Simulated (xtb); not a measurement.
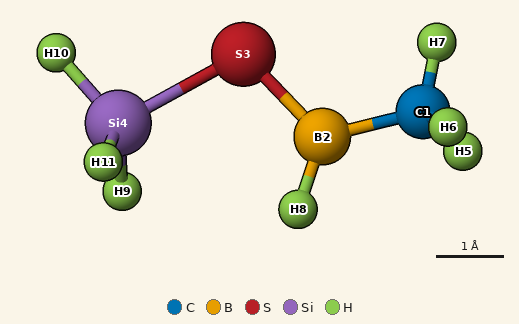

The input geometry (ball-and-stick view, seen at a tilt; atoms are numbered from 1 in the order of the input). Bond lengths as drawn: B–C 1.57 Å, B–H 1.17 Å, B–S 1.77 Å, C–H 1.09 Å, H–Si 1.45 to 1.46 Å and S–Si 2.16 Å.

## Frequency calculation of CH₇BSSi (part 1 of 2)

CH₇BSSi, computed with GFN2-xTB (xtb 6.7.1 later snapshot).

The geometry was optimised with GFN2-xTB.

Input file (coord):
```
$coord
     -1.952616210053      3.765165919749      0.217261812548  c
     -0.731399599275      1.124651605810     -0.397239328658  b
      0.920655670656     -0.557563693071      1.981113280013  s
      2.182028961583     -3.979914396552      0.148986007665  si
     -3.977382163545      3.739257774581     -0.160929076773  h
     -1.173576615176      5.228399755308     -1.005957907922  h
     -1.683424723600      4.365324039669      2.163774207219  h
     -0.892064114391      0.238029902658     -2.423668241139  h
     -0.034449707252     -5.381788824844     -0.695891645393  h
      3.556521258329     -5.254648051179      2.154136603983  h
      3.785688345463     -3.286914032129     -1.981585711544  h
$end
```

File .CHRG:
```
0
```

File .UHF:
```
0
```

File input.inp:
```
$hess
   modify mass: 2,10.01294
$end
```

Hardware: 1 thread of Arm Neoverse V2, 128 GiB of memory available, shared host.

Launched with:
```bash
xtb --hess --input input.inp --gfn 2 -- coord > coord.out 2> xtb.err
```

Output:
```
* xtb version 6.7.1
   ID    Z sym.   atoms
    1    6 c      1
    2    5 b      2
    3   16 s      3
    4   14 si     4
    5    1 h      5-11
mass of atom  2  changed to 10.012940000000000

           -------------------------------------------------
          |                Calculation Setup                |
           -------------------------------------------------

          program call               : xtb --hess --input input.inp --gfn 2 -- coord
          coordinate file            : coord
          omp threads                :                     1

           -------------------------------------------------
          |                 G F N 2 - x T B                 |
           -------------------------------------------------

      * Hamiltonian:
        H0-scaling (s, p, d)           1.850000    2.230000    2.230000
        zeta-weighting                 0.500000
      * Dispersion:
        s8                             2.700000
        a1                             0.520000
        a2                             5.000000
        s9                             5.000000
      * Repulsion:
        kExp                           1.500000    1.000000
        rExp                           1.000000
      * Coulomb:
        alpha                          2.000000
        third order                    shell-resolved
        anisotropic                    true
        a3                             3.000000
        a5                             4.000000
        cn-shift                       1.200000
        cn-exp                         4.000000
        max-rad                        5.000000

          ...................................................
          :                      SETUP                      :
          :.................................................:
          :  # basis functions                  35          :
          :  # atomic orbitals                  33          :
          :  # shells                           17          :
          :  # electrons                        24          :
          :  max. iterations                   250          :
          :  Hamiltonian                  GFN2-xTB          :
          :  restarted?                      false          :
          :  GBSA solvation                  false          :
          :  PC potential                    false          :
          :  electronic temp.          300.0000000     K    :
          :  accuracy                    1.0000000          :
          :  -> integral cutoff          0.2500000E+02      :
          :  -> integral neglect         0.1000000E-07      :
          :  -> SCF convergence          0.1000000E-05 Eh   :
          :  -> wf. convergence          0.1000000E-03 e    :
          :  Broyden damping             0.4000000          :
          :  net charge                          0          :
          :  unpaired electrons                  0          :
          ...................................................

 iter      E             dE          RMSdq      gap      omega  full diag
   1    -11.7670715 -0.117671E+02  0.916E+00    5.75       0.0  T
   2    -11.9849236 -0.217852E+00  0.597E+00    2.98       1.0  T
   3    -12.0210798 -0.361562E-01  0.342E+00    4.62       1.0  T
   4    -12.0776381 -0.565584E-01  0.210E+00    3.87       1.0  T
   5    -12.0846717 -0.703357E-02  0.965E-01    4.06       1.0  T
   6    -12.0845472  0.124504E-03  0.450E-01    4.16       1.0  T
   7    -12.0850782 -0.531002E-03  0.254E-01    3.99       1.0  T
   8    -12.0855535 -0.475299E-03  0.910E-02    4.04       1.0  T
   9    -12.0855722 -0.186972E-04  0.343E-02    4.05       1.0  T
  10    -12.0855740 -0.182691E-05  0.121E-02    4.05       2.5  T
  11    -12.0855740  0.130730E-07  0.750E-03    4.05       4.0  T
  12    -12.0855744 -0.352487E-06  0.208E-03    4.05      14.5  T
  13    -12.0855744 -0.682065E-08  0.563E-04    4.05      53.5  T
  14    -12.0855744 -0.316225E-09  0.211E-04    4.05     142.7  T

   *** convergence criteria satisfied after 14 iterations ***

         #    Occupation            Energy/Eh            Energy/eV
      -------------------------------------------------------------
         1        2.0000           -0.7468764             -20.3235
       ...           ...                  ...                  ...
         6        2.0000           -0.4660972             -12.6832
         7        2.0000           -0.4525373             -12.3142
         8        2.0000           -0.4504434             -12.2572
         9        2.0000           -0.4370757             -11.8934
        10        2.0000           -0.4163270             -11.3288
        11        2.0000           -0.3955882             -10.7645
        12        2.0000           -0.3868463             -10.5266 (HOMO)
        13                         -0.2379694              -6.4755 (LUMO)
        14                         -0.2098762              -5.7110
        15                         -0.1946765              -5.2974
        16                         -0.1901602              -5.1745
        17                         -0.1207535              -3.2859
       ...                                ...                  ...
        33                          0.6929941              18.8573
      -------------------------------------------------------------
                  HL-Gap            0.1488769 Eh            4.0511 eV
             Fermi-level           -0.3124079 Eh           -8.5011 eV

 SCC (total)                   0 d,  0 h,  0 min,  0.005 sec
 SCC setup                      ...        0 min,  0.000 sec (  1.105%)
 Dispersion                     ...        0 min,  0.000 sec (  0.679%)
 classical contributions        ...        0 min,  0.000 sec (  0.130%)
 integral evaluation            ...        0 min,  0.001 sec ( 13.345%)
 iterations                     ...        0 min,  0.003 sec ( 61.539%)
 molecular gradient             ...        0 min,  0.001 sec ( 22.121%)
 printout                       ...        0 min,  0.000 sec (  0.875%)

         :::::::::::::::::::::::::::::::::::::::::::::::::::::
         ::                     SUMMARY                     ::
         :::::::::::::::::::::::::::::::::::::::::::::::::::::
         :: total energy             -11.962137712363 Eh    ::
         :: gradient norm              0.000025031972 Eh/a0 ::
         :: HOMO-LUMO gap              4.051146668524 eV    ::
         ::.................................................::
         :: SCC energy               -12.085574530258 Eh    ::
         :: -> isotropic ES            0.043380403352 Eh    ::
         :: -> anisotropic ES          0.002496461751 Eh    ::
         :: -> anisotropic XC          0.002584287480 Eh    ::
         :: -> dispersion             -0.006492257366 Eh    ::
         :: repulsion energy           0.123436817895 Eh    ::
         :: add. restraining           0.000000000000 Eh    ::
         :: total charge              -0.000000000000 e     ::
         :::::::::::::::::::::::::::::::::::::::::::::::::::::

           -------------------------------------------------
          |                Numerical Hessian                |
           -------------------------------------------------
step length          :   0.00500
SCC accuracy         :   0.30000
Hessian scale factor :   1.00000
frozen atoms in %    :   0.00000    0
RMS gradient         :   0.00003
estimated CPU  time      0.00 min

writing file <hessian>, containing the non-mass-weighted Hessian matrix in atomic units (Eₕ/Bohr²).

 projected vibrational frequencies (cm⁻¹)
eigval :       -0.00    -0.00     0.00     0.00     0.00     0.00
eigval :       65.00    78.30   100.92   134.34   291.18   501.41
eigval :      529.83   559.52   619.55   712.59   745.83   763.36
eigval :      773.18   845.63   903.19  1025.24  1144.10  1388.16
eigval :     1482.27  1486.99  2306.25  2315.50  2364.57  2611.00
eigval :     2993.40  3010.76  3042.00
           -------------------------------------------------
          |                Property Printout                |
           -------------------------------------------------

    * Orbital Energies and Occupations

         #    Occupation            Energy/Eh            Energy/eV
      -------------------------------------------------------------
         1        2.0000           -0.7468763             -20.3235
         2        2.0000           -0.6731275             -18.3167
         3        2.0000           -0.5760489             -15.6751
         4        2.0000           -0.5004922             -13.6191
         5        2.0000           -0.4717230             -12.8362
         6        2.0000           -0.4660982             -12.6832
         7        2.0000           -0.4525371             -12.3142
         8        2.0000           -0.4504434             -12.2572
         9        2.0000           -0.4370769             -11.8935
        10        2.0000           -0.4163282             -11.3289
        11        2.0000           -0.3955889             -10.7645
        12        2.0000           -0.3868467             -10.5266 (HOMO)
        13                         -0.2379719              -6.4755 (LUMO)
        14                         -0.2098760              -5.7110
        15                         -0.1946763              -5.2974
        16                         -0.1901602              -5.1745
        17                         -0.1207539              -3.2859
        18                         -0.0879116              -2.3922
        19                         -0.0612968              -1.6680
        20                         -0.0270192              -0.7352
        21                          0.0367993               1.0014
        22                          0.0425522               1.1579
        23                          0.0546804               1.4879
       ...                                ...                  ...
        33                          0.6929945              18.8573
      -------------------------------------------------------------
                  HL-Gap            0.1488748 Eh            4.0511 eV
             Fermi-level           -0.3124093 Eh           -8.5011 eV

     #   Z          covCN         q      C6AA      α(0)
     1   6          3.681    -0.189    24.452     7.082
     2   5          2.739     0.292    17.083     6.921
     3  16          1.782    -0.379   157.690    21.136
     4  14          3.635     0.486    98.015    18.990
     5   1          0.925     0.043     2.410     2.428
     6   1          0.925     0.043     2.405     2.425
     7   1          0.925     0.041     2.440     2.443
     8   1          0.938    -0.126     6.581     4.011
     9   1          0.920    -0.071     4.648     3.372
    10   1          0.921    -0.068     4.576     3.345
    11   1          0.920    -0.071     4.658     3.375

 Mol. C6AA /au·bohr⁶  :       2027.627732
 Mol. C8AA /au·bohr⁸  :      73241.195039
 Mol. α(0) /au        :         75.527547

Wiberg/Mayer (AO) data.
largest (>0.10) Wiberg bond orders for each atom

 ---------------------------------------------------------------------------
     #   Z sym  total        # sym  WBO       # sym  WBO       # sym  WBO
```

Timing: the xtb run behind this (11 atoms in its input) needed 0.25 s on one thread of Arm Neoverse V2. The machine was shared with other jobs.
